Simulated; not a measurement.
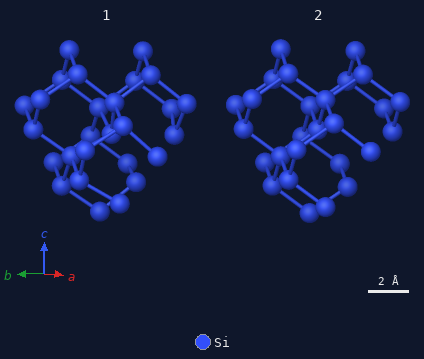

Two geometries of a defect cell of composition Si214 (cell charge −2), drawn at one scale. One is the start of a relaxation, the other its converged end. A ball-and-stick model of the atoms within 5.0 Å of the atom that moves most (axes of the cell of the calculation (origin shifted)), seen from a free direction.

These are results of DFT, PBEsol, PAW, plane waves, not measurements. (plane-wave cutoff 420 eV; k-point mesh 1 × 1 × 1; no spin polarisation; atoms relaxed in a fixed cell; force threshold 0.03 eV/Å; at most 80 steps)

Which of the two is the end point?

Answer. Structure 1 is the relaxed one. The largest moves, 0.37 Å, are those of Si atoms. The cell stays as it was. Among the contacts that change: Si–Si 2.298 → 2.369 Å, Si–Si 2.415 → 2.352 Å, Si–Si 2.323 → 2.378 Å, Si–Si 2.345 → 2.393 Å. Among the angles between lasting bonds that change: Si–Si–Si 109.5° → 117.9°, Si–Si–Si 109.1° → 117.2°, Si–Si–Si 111.0° → 103.0°. After 4 geometry steps the energy has fallen by 2.311 eV per cell of the calculation. The largest force component goes from 1.2 to 0.019 eV/Å.

Limits of the set-up: the cell is charged, on a uniform background, and energies carry no finite-size correction.

Timing: the PBEsol relaxation behind this (214 atoms in its input) took 18 s on one NVIDIA GB300 GPU, with 8 threads of Arm Neoverse V2. The host was shared, so the time is rough. The program was a development build.
